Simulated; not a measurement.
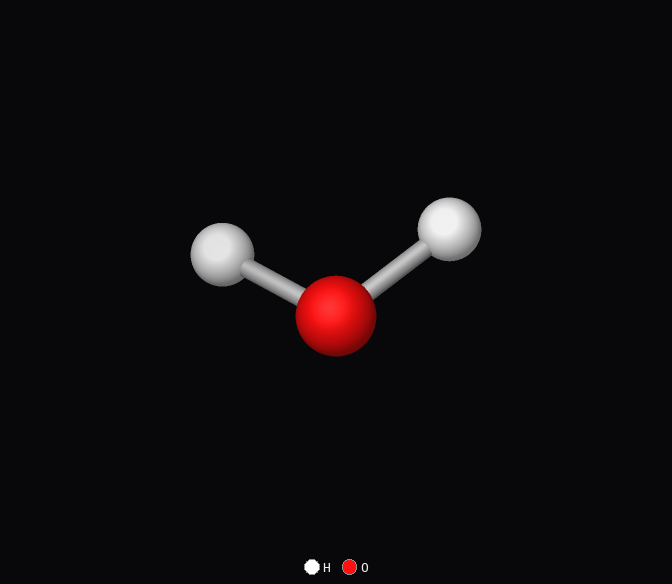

> What is the molecular formula?

H2O, 3 atoms: 2 hydrogen and 1 oxygen.

> Count the bonded pairs by element.

2 O–H. Sticks follow a distance rule.

> Give the symmetry (Schoenflies symbol).

C2v.

The parts below concern this one geometry. Atoms keep their numbers from picture to picture. The geometry was computed by an optimisation with PBE0-D4/def2-TZVP.

## Geometry

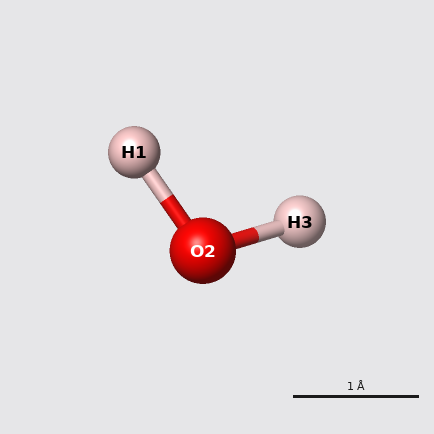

Estimate the angles H1–O2–H3.

```csv
angle,degrees
H1–O2–H3,105.1
```

## Vibrations

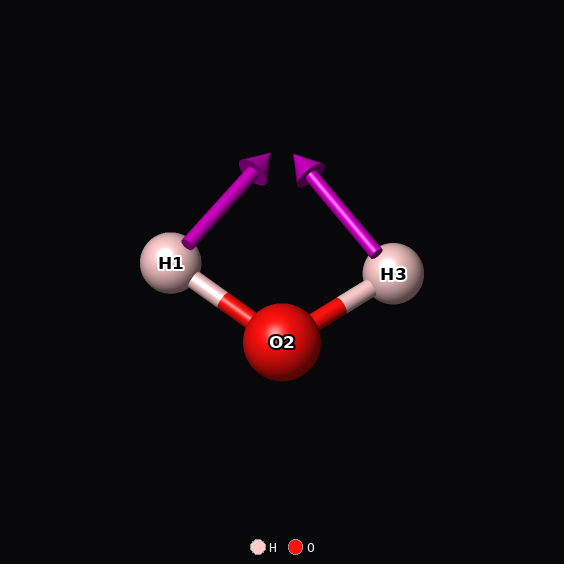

The arrows show one normal mode. Harmonic vibrations computed with RKS PBE0-D4/def2-TZVP at a stationary point of the same level.

> What kind of motion is it?

Mostly H–O–H bending.

> Estimate its harmonic wavenumber.

1623 cm⁻¹; it is mode 1 of 3 counted from the lowest.

## Dipole moment

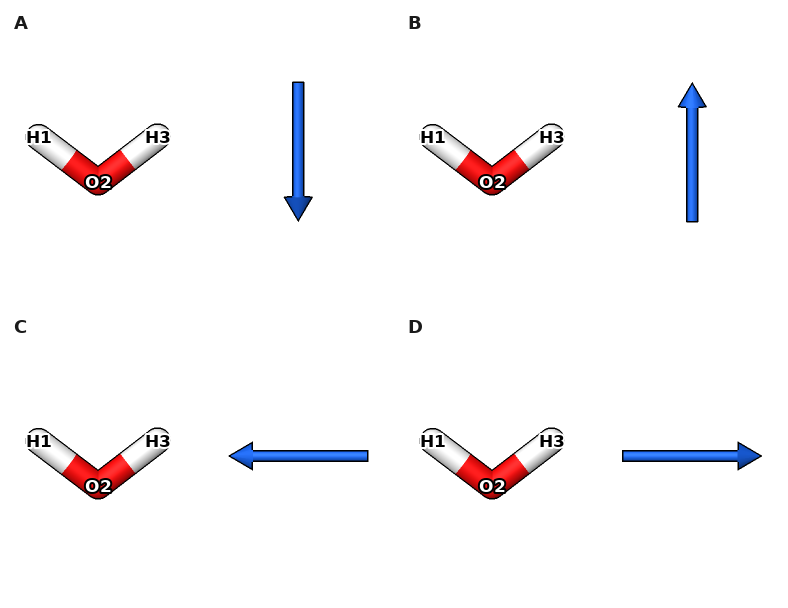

The same molecule four times, each with an arrow. Method: RKS PBE0-D4/def2-TZVP.

> Which arrow points along the dipole moment, from the negative to the positive end?

B. The dipole moment is 2.07 D; it points from the side of O2 to the side of H1, H3 (the outermost atoms at the two ends).

## Charges

The questions are on Mulliken charges. Properties computed with RKS PBE0-D4/def2-TZVP.

List the Mulliken charges.

| atom | value (e) |
| --- | --- |
| H1 | 0.32 |
| O2 | −0.65 |
| H3 | 0.32 |

Mulliken values depend strongly on the basis set and can even reverse the polarity of a bond.

Wall time of the runs with 3 atoms in the input: PBE0-D4/def2-TZVP vibrational analysis, 2.2 s; PBE0-D4/def2-TZVP relaxation, 2.2 s. They ran on 4 threads of Intel Xeon at 2.5 GHz. Launch command: `dft run in.yaml --threads 4 --pin off --events-out ev --progress --plain --max-ram 9574MiB`. Each time covers all that its run computed. The hosts were shared with other jobs. The program was a development build.
